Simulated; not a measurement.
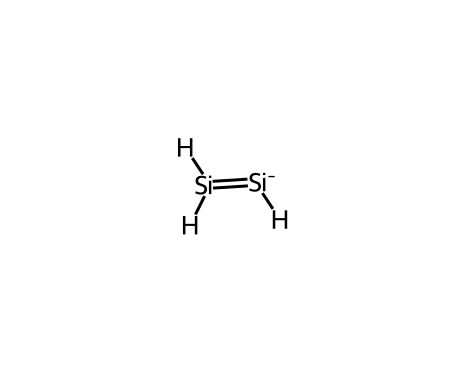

(Drawn from a calculation with the program.)

A structural formula. The species has charge −1 and is a spin singlet.

Write the SMILES.

Answer. [SiH-]=[SiH2]

Give the formula, hydrogens included.

Answer. Si2H3, charge -1.

An optimisation with PBE0-D4/def2-TZVPD gave a structure of which point group?

Answer. Cs.

The PBE0-D4/def2-TZVPD relaxation behind this (5 atoms in its input) took 21 s (wall time) on 2 threads of Arm Neoverse V2. The host was shared with other jobs. The program was a development build.
